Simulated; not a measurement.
Molecular dynamics of ZrHCl4F (part 1 of 3)

ZrHCl4F, computed with RKS BHLYP-D4/def2-SVP.

It belongs to a series of runs on one base structure; here: dynamics from the highest image of the converged band. Figures and captions count atoms from 1; the log counts them from 0 in places.

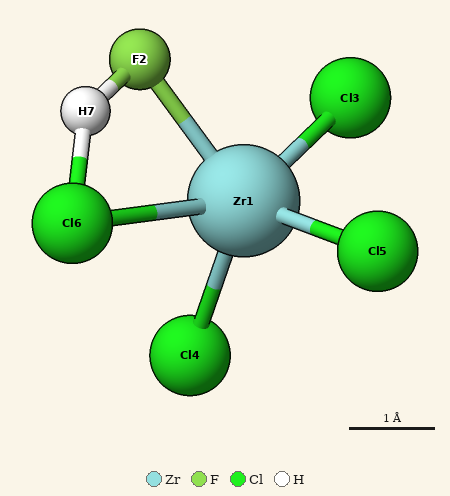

*The structure as given in the input (ball-and-stick view, seen at a tilt; atoms are numbered from 1 in the order of the input). Sticks mark near contacts.*

## The input
```yaml
crystal:
  periodic: [false, false, false]
  atoms:
    - { symbol: Zr, position_ang: [-0.312552, -9.0e-06, -0.044386] }
    - { symbol: F, position_ang: [-0.07284, -4.2e-05, 2.038095] }
    - { symbol: Cl, position_ang: [2.008642, -8.1e-05, -0.247552] }
    - { symbol: Cl, position_ang: [-0.899244, 1.909839, -1.224805] }
    - { symbol: Cl, position_ang: [-0.899384, -1.909886, -1.224686] }
    - { symbol: Cl, position_ang: [-2.560898, 0.000156, 1.394174] }
    - { symbol: H, position_ang: [-1.247826, 2.4e-05, 2.145463] }
basis:
  gaussian: { orbitals: def2-SVP }
hamiltonian:
  xc: { name: BHLYP }
  dispersion: d4
md:
  timestep: 0.5
  n_steps: 200
  ensemble: nve
  temperature: 100.0
  initial_velocities: maxwell_boltzmann
  seed: 3380
```

Run as:
```bash
dft run input.yaml --threads 4 --pin off --max-ram 5120MiB --backend cpu --events-out ev --progress --plain --runs-dir out
```

## The program's output
```
Engine: dft, aarch64-unknown-linux-gnu
Functional definition: BHLYP
  parameter a = 0.5
  exchange = (1 - a)*b88_x + a*exact_x
  correlation = lyp_c
1230 factors; integrals over basis functions are off by at most 4.9e-4 eV
mean field evaluation 1: about -54088.4285 eV, gradient 3.6e1 eV
mean field evaluation 2: about -54083.0747 eV, gradient 6.2e1 eV
mean field evaluation 4: about -54091.5092 eV, gradient 2.3e0 eV
mean field evaluation 8: about -54091.6133 eV, gradient 9.1e-2 eV
mean field evaluation 16: about -54091.6133 eV, gradient 3.7e-5 eV
mean field -54091.61331418 eV, -1987.8301246836 hartree, gradient 3.7e-5 eV, S^2 0.000000; 0 other end points of the search recorded, 0 dependent functions left out
the calculation of the forces begins
reference -54091.61354701 eV, -1987.8301332399 hartree; 45, 45 occupied and 77, 77 virtual orbitals, 1230 factors
md step     0: t =     0.00 fs  T =   100.0 K  F+E_penalty+E_count = -54092.05676951 eV  E_kin = 0.064630 eV  conserved = -54091.99213951 eV  (28 SCF iters)
these checks for a lower state are left out or cut short: starts, cluster_reference, orbital_swaps, neighbouring_geometries, increment
1230 factors; integrals over basis functions are off by at most 4.9e-4 eV
mean field -54091.61306184 eV, -1987.8301154105 hartree, gradient 2.4e-5 eV, S^2 0.000000; 0 other end points of the search recorded, 0 dependent functions left out
the calculation of the forces begins
reference -54091.61329467 eV, -1987.8301239666 hartree; 45, 45 occupied and 77, 77 virtual orbitals, 1230 factors
md step     1: t =     0.50 fs  T =    99.8 K  F+E_penalty+E_count = -54092.05662836 eV  E_kin = 0.064489 eV  conserved = -54091.99213891 eV  (27 SCF iters, 3 dispersion substeps)
[... from here on the SCF iterations and repeated set-up lines of each step are left out, up to the last step ...]
md step     2: t =     1.00 fs  T =    99.2 K  F+E_penalty+E_count = -54092.05626374 eV  E_kin = 0.064126 eV  conserved = -54091.99213740 eV  (26 SCF iters, 3 dispersion substeps)
md step     3: t =     1.50 fs  T =    98.4 K  F+E_penalty+E_count = -54092.05570268 eV  E_kin = 0.063568 eV  conserved = -54091.99213496 eV  (26 SCF iters, 3 dispersion substeps)
md step     4: t =     2.00 fs  T =    97.3 K  F+E_penalty+E_count = -54092.05498515 eV  E_kin = 0.062853 eV  conserved = -54091.99213188 eV  (26 SCF iters, 3 dispersion substeps)
md step     5: t =     2.50 fs  T =    96.0 K  F+E_penalty+E_count = -54092.05416114 eV  E_kin = 0.062033 eV  conserved = -54091.99212831 eV  (26 SCF iters, 3 dispersion substeps)
md step     6: t =     3.00 fs  T =    94.6 K  F+E_penalty+E_count = -54092.05328739 eV  E_kin = 0.061163 eV  conserved = -54091.99212402 eV  (27 SCF iters, 3 dispersion substeps)
md step     7: t =     3.50 fs  T =    93.3 K  F+E_penalty+E_count = -54092.05242595 eV  E_kin = 0.060306 eV  conserved = -54091.99212014 eV  (27 SCF iters, 3 dispersion substeps)
md step     8: t =     4.00 fs  T =    92.1 K  F+E_penalty+E_count = -54092.05163831 eV  E_kin = 0.059522 eV  conserved = -54091.99211647 eV  (27 SCF iters, 3 dispersion substeps)
md step     9: t =     4.50 fs  T =    91.1 K  F+E_penalty+E_count = -54092.05098387 eV  E_kin = 0.058871 eV  conserved = -54091.99211311 eV  (27 SCF iters, 3 dispersion substeps)
md step    10: t =     5.00 fs  T =    90.4 K  F+E_penalty+E_count = -54092.05051735 eV  E_kin = 0.058407 eV  conserved = -54091.99211046 eV  (28 SCF iters, 3 dispersion substeps)
md step    11: t =     5.50 fs  T =    90.0 K  F+E_penalty+E_count = -54092.05028549 eV  E_kin = 0.058177 eV  conserved = -54091.99210808 eV  (27 SCF iters, 3 dispersion substeps)
md step    12: t =     6.00 fs  T =    90.1 K  F+E_penalty+E_count = -54092.05032717 eV  E_kin = 0.058221 eV  conserved = -54091.99210629 eV  (28 SCF iters, 3 dispersion substeps)
md step    13: t =     6.50 fs  T =    90.6 K  F+E_penalty+E_count = -54092.05067152 eV  E_kin = 0.058566 eV  conserved = -54091.99210511 eV  (27 SCF iters, 3 dispersion substeps)
md step    14: t =     7.00 fs  T =    91.7 K  F+E_penalty+E_count = -54092.05133800 eV  E_kin = 0.059234 eV  conserved = -54091.99210448 eV  (27 SCF iters, 3 dispersion substeps)
md step    15: t =     7.50 fs  T =    93.2 K  F+E_penalty+E_count = -54092.05233697 eV  E_kin = 0.060233 eV  conserved = -54091.99210442 eV  (26 SCF iters, 3 dispersion substeps)
md step    16: t =     8.00 fs  T =    95.3 K  F+E_penalty+E_count = -54092.05367037 eV  E_kin = 0.061566 eV  conserved = -54091.99210474 eV  (27 SCF iters, 3 dispersion substeps)
md step    17: t =     8.50 fs  T =    97.8 K  F+E_penalty+E_count = -54092.05533319 eV  E_kin = 0.063228 eV  conserved = -54091.99210545 eV  (28 SCF iters, 3 dispersion substeps)
md step    18: t =     9.00 fs  T =   100.9 K  F+E_penalty+E_count = -54092.05731442 eV  E_kin = 0.065208 eV  conserved = -54091.99210649 eV  (29 SCF iters, 3 dispersion substeps)
md step    19: t =     9.50 fs  T =   104.4 K  F+E_penalty+E_count = -54092.05959797 eV  E_kin = 0.067490 eV  conserved = -54091.99210787 eV  (28 SCF iters, 3 dispersion substeps)
md step    20: t =    10.00 fs  T =   108.4 K  F+E_penalty+E_count = -54092.06216289 eV  E_kin = 0.070053 eV  conserved = -54091.99210966 eV  (29 SCF iters, 3 dispersion substeps)
md step    21: t =    10.50 fs  T =   112.8 K  F+E_penalty+E_count = -54092.06498266 eV  E_kin = 0.072871 eV  conserved = -54091.99211200 eV  (27 SCF iters, 3 dispersion substeps)
md step    22: t =    11.00 fs  T =   117.5 K  F+E_penalty+E_count = -54092.06802336 eV  E_kin = 0.075908 eV  conserved = -54091.99211514 eV  (34 SCF iters, 3 dispersion substeps)
md step    23: t =    11.50 fs  T =   122.4 K  F+E_penalty+E_count = -54092.07124074 eV  E_kin = 0.079121 eV  conserved = -54091.99211930 eV  (34 SCF iters, 3 dispersion substeps)
md step    24: t =    12.00 fs  T =   127.6 K  F+E_penalty+E_count = -54092.07457657 eV  E_kin = 0.082452 eV  conserved = -54091.99212479 eV  (34 SCF iters, 3 dispersion substeps)
md step    25: t =    12.50 fs  T =   132.8 K  F+E_penalty+E_count = -54092.07795489 eV  E_kin = 0.085823 eV  conserved = -54091.99213177 eV  (34 SCF iters, 3 dispersion substeps)
md step    26: t =    13.00 fs  T =   137.9 K  F+E_penalty+E_count = -54092.08127992 eV  E_kin = 0.089140 eV  conserved = -54091.99214009 eV  (34 SCF iters, 3 dispersion substeps)
md step    27: t =    13.50 fs  T =   142.8 K  F+E_penalty+E_count = -54092.08443782 eV  E_kin = 0.092288 eV  conserved = -54091.99214960 eV  (34 SCF iters, 3 dispersion substeps)
md step    28: t =    14.00 fs  T =   147.2 K  F+E_penalty+E_count = -54092.08730331 eV  E_kin = 0.095144 eV  conserved = -54091.99215914 eV  (34 SCF iters, 3 dispersion substeps)
md step    29: t =    14.50 fs  T =   151.0 K  F+E_penalty+E_count = -54092.08975577 eV  E_kin = 0.097589 eV  conserved = -54091.99216709 eV  (34 SCF iters, 3 dispersion substeps)
md step    30: t =    15.00 fs  T =   154.0 K  F+E_penalty+E_count = -54092.09170277 eV  E_kin = 0.099531 eV  conserved = -54091.99217147 eV  (34 SCF iters, 3 dispersion substeps)
md step    31: t =    15.50 fs  T =   156.2 K  F+E_penalty+E_count = -54092.09310909 eV  E_kin = 0.100938 eV  conserved = -54091.99217065 eV  (34 SCF iters, 3 dispersion substeps)
md step    32: t =    16.00 fs  T =   157.6 K  F+E_penalty+E_count = -54092.09402172 eV  E_kin = 0.101859 eV  conserved = -54091.99216316 eV  (34 SCF iters, 3 dispersion substeps)
md step    33: t =    16.50 fs  T =   158.5 K  F+E_penalty+E_count = -54092.09458297 eV  E_kin = 0.102433 eV  conserved = -54091.99215040 eV  (34 SCF iters, 3 dispersion substeps)
md step    34: t =    17.00 fs  T =   159.2 K  F+E_penalty+E_count = -54092.09501243 eV  E_kin = 0.102878 eV  conserved = -54091.99213480 eV  (34 SCF iters, 3 dispersion substeps)
md step    35: t =    17.50 fs  T =   160.0 K  F+E_penalty+E_count = -54092.09556080 eV  E_kin = 0.103439 eV  conserved = -54091.99212141 eV  (27 SCF iters, 3 dispersion substeps)
md step    36: t =    18.00 fs  T =   161.4 K  F+E_penalty+E_count = -54092.09643625 eV  E_kin = 0.104321 eV  conserved = -54091.99211515 eV  (27 SCF iters, 3 dispersion substeps)
md step    37: t =    18.50 fs  T =   163.4 K  F+E_penalty+E_count = -54092.09773225 eV  E_kin = 0.105613 eV  conserved = -54091.99211890 eV  (26 SCF iters, 3 dispersion substeps)
md step    38: t =    19.00 fs  T =   166.0 K  F+E_penalty+E_count = -54092.09938677 eV  E_kin = 0.107255 eV  conserved = -54091.99213212 eV  (27 SCF iters, 3 dispersion substeps)
md step    39: t =    19.50 fs  T =   168.7 K  F+E_penalty+E_count = -54092.10119525 eV  E_kin = 0.109045 eV  conserved = -54091.99215006 eV  (29 SCF iters, 3 dispersion substeps)
md step    40: t =    20.00 fs  T =   171.3 K  F+E_penalty+E_count = -54092.10288040 eV  E_kin = 0.110714 eV  conserved = -54091.99216640 eV  (27 SCF iters, 3 dispersion substeps)
md step    41: t =    20.50 fs  T =   173.3 K  F+E_penalty+E_count = -54092.10419121 eV  E_kin = 0.112016 eV  conserved = -54091.99217511 eV  (27 SCF iters, 3 dispersion substeps)
md step    42: t =    21.00 fs  T =   174.6 K  F+E_penalty+E_count = -54092.10499576 eV  E_kin = 0.112823 eV  conserved = -54091.99217265 eV  (26 SCF iters, 3 dispersion substeps)
md step    43: t =    21.50 fs  T =   175.1 K  F+E_penalty+E_count = -54092.10533519 eV  E_kin = 0.113176 eV  conserved = -54091.99215945 eV  (26 SCF iters, 3 dispersion substeps)
md step    44: t =    22.00 fs  T =   175.3 K  F+E_penalty+E_count = -54092.10542139 eV  E_kin = 0.113283 eV  conserved = -54091.99213860 eV  (27 SCF iters, 3 dispersion substeps)
md step    45: t =    22.50 fs  T =   175.6 K  F+E_penalty+E_count = -54092.10558635 eV  E_kin = 0.113471 eV  conserved = -54091.99211522 eV  (26 SCF iters, 3 dispersion substeps)
md step    46: t =    23.00 fs  T =   176.5 K  F+E_penalty+E_count = -54092.10619873 eV  E_kin = 0.114103 eV  conserved = -54091.99209544 eV  (27 SCF iters, 3 dispersion substeps)
md step    47: t =    23.50 fs  T =   178.7 K  F+E_penalty+E_count = -54092.10756964 eV  E_kin = 0.115485 eV  conserved = -54091.99208447 eV  (27 SCF iters, 3 dispersion substeps)
md step    48: t =    24.00 fs  T =   182.2 K  F+E_penalty+E_count = -54092.10987050 eV  E_kin = 0.117785 eV  conserved = -54091.99208578 eV  (27 SCF iters, 3 dispersion substeps)
md step    49: t =    24.50 fs  T =   187.2 K  F+E_penalty+E_count = -54092.11307984 eV  E_kin = 0.120980 eV  conserved = -54091.99210014 eV  (27 SCF iters, 3 dispersion substeps)
md step    50: t =    25.00 fs  T =   193.2 K  F+E_penalty+E_count = -54092.11697326 eV  E_kin = 0.124848 eV  conserved = -54091.99212509 eV  (27 SCF iters, 3 dispersion substeps)
md step    51: t =    25.50 fs  T =   199.6 K  F+E_penalty+E_count = -54092.12116578 eV  E_kin = 0.129011 eV  conserved = -54091.99215458 eV  (27 SCF iters, 3 dispersion substeps)
md step    52: t =    26.00 fs  T =   205.8 K  F+E_penalty+E_count = -54092.12520825 eV  E_kin = 0.133028 eV  conserved = -54091.99217986 eV  (27 SCF iters, 3 dispersion substeps)
md step    53: t =    26.50 fs  T =   211.3 K  F+E_penalty+E_count = -54092.12872384 eV  E_kin = 0.136532 eV  conserved = -54091.99219192 eV  (27 SCF iters, 3 dispersion substeps)
md step    54: t =    27.00 fs  T =   215.6 K  F+E_penalty+E_count = -54092.13154811 eV  E_kin = 0.139363 eV  conserved = -54091.99218462 eV  (27 SCF iters, 3 dispersion substeps)
md step    55: t =    27.50 fs  T =   219.2 K  F+E_penalty+E_count = -54092.13381843 eV  E_kin = 0.141660 eV  conserved = -54091.99215866 eV  (28 SCF iters, 3 dispersion substeps)
md step    56: t =    28.00 fs  T =   222.5 K  F+E_penalty+E_count = -54092.13595505 eV  E_kin = 0.143831 eV  conserved = -54091.99212357 eV  (28 SCF iters, 3 dispersion substeps)
md step    57: t =    28.50 fs  T =   226.5 K  F+E_penalty+E_count = -54092.13851007 eV  E_kin = 0.146416 eV  conserved = -54091.99209450 eV  (27 SCF iters, 3 dispersion substeps)
md step    58: t =    29.00 fs  T =   231.8 K  F+E_penalty+E_count = -54092.14193071 eV  E_kin = 0.149844 eV  conserved = -54091.99208638 eV  (26 SCF iters, 3 dispersion substeps)
md step    59: t =    29.50 fs  T =   238.6 K  F+E_penalty+E_count = -54092.14634008 eV  E_kin = 0.154236 eV  conserved = -54091.99210439 eV  (27 SCF iters, 3 dispersion substeps)
md step    60: t =    30.00 fs  T =   246.5 K  F+E_penalty+E_count = -54092.15145718 eV  E_kin = 0.159315 eV  conserved = -54091.99214173 eV  (27 SCF iters, 3 dispersion substeps)
md step    61: t =    30.50 fs  T =   254.6 K  F+E_penalty+E_count = -54092.15670037 eV  E_kin = 0.164517 eV  conserved = -54091.99218321 eV  (29 SCF iters, 3 dispersion substeps)
md step    62: t =    31.00 fs  T =   261.8 K  F+E_penalty+E_count = -54092.16142056 eV  E_kin = 0.169208 eV  conserved = -54091.99221297 eV  (27 SCF iters, 3 dispersion substeps)
md step    63: t =    31.50 fs  T =   267.6 K  F+E_penalty+E_count = -54092.16514568 eV  E_kin = 0.172924 eV  conserved = -54091.99222163 eV  (27 SCF iters, 3 dispersion substeps)
md step    64: t =    32.00 fs  T =   271.6 K  F+E_penalty+E_count = -54092.16772905 eV  E_kin = 0.175520 eV  conserved = -54091.99220891 eV  (27 SCF iters, 3 dispersion substeps)
md step    65: t =    32.50 fs  T =   274.1 K  F+E_penalty+E_count = -54092.16936004 eV  E_kin = 0.177179 eV  conserved = -54091.99218152 eV  (27 SCF iters, 3 dispersion substeps)
md step    66: t =    33.00 fs  T =   275.9 K  F+E_penalty+E_count = -54092.17046272 eV  E_kin = 0.178313 eV  conserved = -54091.99214951 eV  (27 SCF iters, 3 dispersion substeps)
md step    67: t =    33.50 fs  T =   277.6 K  F+E_penalty+E_count = -54092.17153921 eV  E_kin = 0.179417 eV  conserved = -54091.99212263 eV  (26 SCF iters, 3 dispersion substeps)
md step    68: t =    34.00 fs  T =   279.9 K  F+E_penalty+E_count = -54092.17301404 eV  E_kin = 0.180906 eV  conserved = -54091.99210809 eV  (27 SCF iters, 3 dispersion substeps)
md step    69: t =    34.50 fs  T =   283.2 K  F+E_penalty+E_count = -54092.17511705 eV  E_kin = 0.183007 eV  conserved = -54091.99210968 eV  (27 SCF iters, 3 dispersion substeps)
md step    70: t =    35.00 fs  T =   287.3 K  F+E_penalty+E_count = -54092.17782281 eV  E_kin = 0.185696 eV  conserved = -54091.99212695 eV  (27 SCF iters, 3 dispersion substeps)
md step    71: t =    35.50 fs  T =   292.0 K  F+E_penalty+E_count = -54092.18085567 eV  E_kin = 0.188700 eV  conserved = -54091.99215600 eV  (27 SCF iters, 3 dispersion substeps)
md step    72: t =    36.00 fs  T =   296.4 K  F+E_penalty+E_count = -54092.18375788 eV  E_kin = 0.191569 eV  conserved = -54091.99218882 eV  (27 SCF iters, 3 dispersion substeps)
md step    73: t =    36.50 fs  T =   299.9 K  F+E_penalty+E_count = -54092.18601782 eV  E_kin = 0.193803 eV  conserved = -54091.99221500 eV  (28 SCF iters, 3 dispersion substeps)
md step    74: t =    37.00 fs  T =   301.7 K  F+E_penalty+E_count = -54092.18723502 eV  E_kin = 0.195011 eV  conserved = -54091.99222420 eV  (28 SCF iters, 3 dispersion substeps)
md step    75: t =    37.50 fs  T =   301.8 K  F+E_penalty+E_count = -54092.18728059 eV  E_kin = 0.195071 eV  conserved = -54091.99221002 eV  (28 SCF iters, 3 dispersion substeps)
md step    76: t =    38.00 fs  T =   300.5 K  F+E_penalty+E_count = -54092.18639006 eV  E_kin = 0.194215 eV  conserved = -54091.99217466 eV  (27 SCF iters, 3 dispersion substeps)
md step    77: t =    38.50 fs  T =   298.6 K  F+E_penalty+E_count = -54092.18512488 eV  E_kin = 0.192995 eV  conserved = -54091.99213004 eV  (26 SCF iters, 3 dispersion substeps)
md step    78: t =    39.00 fs  T =   297.2 K  F+E_penalty+E_count = -54092.18418370 eV  E_kin = 0.192089 eV  conserved = -54091.99209424 eV  (27 SCF iters, 3 dispersion substeps)
md step    79: t =    39.50 fs  T =   297.1 K  F+E_penalty+E_count = -54092.18412169 eV  E_kin = 0.192038 eV  conserved = -54091.99208335 eV  (27 SCF iters, 3 dispersion substeps)
md step    80: t =    40.00 fs  T =   298.6 K  F+E_penalty+E_count = -54092.18510707 eV  E_kin = 0.193005 eV  conserved = -54091.99210212 eV  (26 SCF iters, 3 dispersion substeps)
md step    81: t =    40.50 fs  T =   301.3 K  F+E_penalty+E_count = -54092.18684858 eV  E_kin = 0.194707 eV  conserved = -54091.99214155 eV  (27 SCF iters, 3 dispersion substeps)
md step    82: t =    41.00 fs  T =   304.1 K  F+E_penalty+E_count = -54092.18873620 eV  E_kin = 0.196553 eV  conserved = -54091.99218319 eV  (27 SCF iters, 3 dispersion substeps)
md step    83: t =    41.50 fs  T =   306.2 K  F+E_penalty+E_count = -54092.19012160 eV  E_kin = 0.197912 eV  conserved = -54091.99220918 eV  (29 SCF iters, 3 dispersion substeps)
md step    84: t =    42.00 fs  T =   307.0 K  F+E_penalty+E_count = -54092.19059316 eV  E_kin = 0.198383 eV  conserved = -54091.99221041 eV  (27 SCF iters, 3 dispersion substeps)
md step    85: t =    42.50 fs  T =   306.3 K  F+E_penalty+E_count = -54092.19012491 eV  E_kin = 0.197937 eV  conserved = -54091.99218824 eV  (27 SCF iters, 3 dispersion substeps)
md step    86: t =    43.00 fs  T =   304.7 K  F+E_penalty+E_count = -54092.18906099 eV  E_kin = 0.196909 eV  conserved = -54091.99215175 eV  (27 SCF iters, 3 dispersion substeps)
md step    87: t =    43.50 fs  T =   303.0 K  F+E_penalty+E_count = -54092.18797186 eV  E_kin = 0.195858 eV  conserved = -54091.99211412 eV  (26 SCF iters, 3 dispersion substeps)
md step    88: t =    44.00 fs  T =   302.3 K  F+E_penalty+E_count = -54092.18744886 eV  E_kin = 0.195361 eV  conserved = -54091.99208775 eV  (27 SCF iters, 3 dispersion substeps)
md step    89: t =    44.50 fs  T =   303.0 K  F+E_penalty+E_count = -54092.18790632 eV  E_kin = 0.195825 eV  conserved = -54091.99208141 eV  (27 SCF iters, 3 dispersion substeps)
md step    90: t =    45.00 fs  T =   305.3 K  F+E_penalty+E_count = -54092.18944036 eV  E_kin = 0.197342 eV  conserved = -54091.99209883 eV  (27 SCF iters, 3 dispersion substeps)
md step    91: t =    45.50 fs  T =   308.9 K  F+E_penalty+E_count = -54092.19177624 eV  E_kin = 0.199640 eV  conserved = -54091.99213636 eV  (27 SCF iters, 3 dispersion substeps)
md step    92: t =    46.00 fs  T =   312.8 K  F+E_penalty+E_count = -54092.19432934 eV  E_kin = 0.202146 eV  conserved = -54091.99218304 eV  (27 SCF iters, 5 dispersion substeps)
md step    93: t =    46.50 fs  T =   315.9 K  F+E_penalty+E_count = -54092.19638318 eV  E_kin = 0.204161 eV  conserved = -54091.99222169 eV  (27 SCF iters, 5 dispersion substeps)
md step    94: t =    47.00 fs  T =   317.4 K  F+E_penalty+E_count = -54092.19735780 eV  E_kin = 0.205123 eV  conserved = -54091.99223463 eV  (34 SCF iters, 5 dispersion substeps)
md step    95: t =    47.50 fs  T =   317.0 K  F+E_penalty+E_count = -54092.19708220 eV  E_kin = 0.204871 eV  conserved = -54091.99221163 eV  (34 SCF iters, 5 dispersion substeps)
md step    96: t =    48.00 fs  T =   315.3 K  F+E_penalty+E_count = -54092.19593810 eV  E_kin = 0.203779 eV  conserved = -54091.99215931 eV  (27 SCF iters, 5 dispersion substeps)
md step    97: t =    48.50 fs  T =   313.5 K  F+E_penalty+E_count = -54092.19474459 eV  E_kin = 0.202642 eV  conserved = -54091.99210267 eV  (27 SCF iters, 5 dispersion substeps)
md step    98: t =    49.00 fs  T =   313.0 K  F+E_penalty+E_count = -54092.19437050 eV  E_kin = 0.202297 eV  conserved = -54091.99207386 eV  (26 SCF iters, 5 dispersion substeps)
md step    99: t =    49.50 fs  T =   314.3 K  F+E_penalty+E_count = -54092.19524945 eV  E_kin = 0.203157 eV  conserved = -54091.99209228 eV  (26 SCF iters, 5 dispersion substeps)
md step   100: t =    50.00 fs  T =   317.1 K  F+E_penalty+E_count = -54092.19709400 eV  E_kin = 0.204943 eV  conserved = -54091.99215067 eV  (26 SCF iters, 5 dispersion substeps)
md step   101: t =    50.50 fs  T =   320.0 K  F+E_penalty+E_count = -54092.19901305 eV  E_kin = 0.206795 eV  conserved = -54091.99221838 eV  (26 SCF iters, 5 dispersion substeps)
md step   102: t =    51.00 fs  T =   321.4 K  F+E_penalty+E_count = -54092.19997580 eV  E_kin = 0.207715 eV  conserved = -54091.99226102 eV  (34 SCF iters, 5 dispersion substeps)
```

Cost: the BHLYP-D4/def2-SVP dynamics run behind this (7 atoms in its input) needed 8.2 min (wall time) on 4 threads of Arm Neoverse V2, with a peak memory of 0.34 GiB. The host was shared, and the program was a development build.
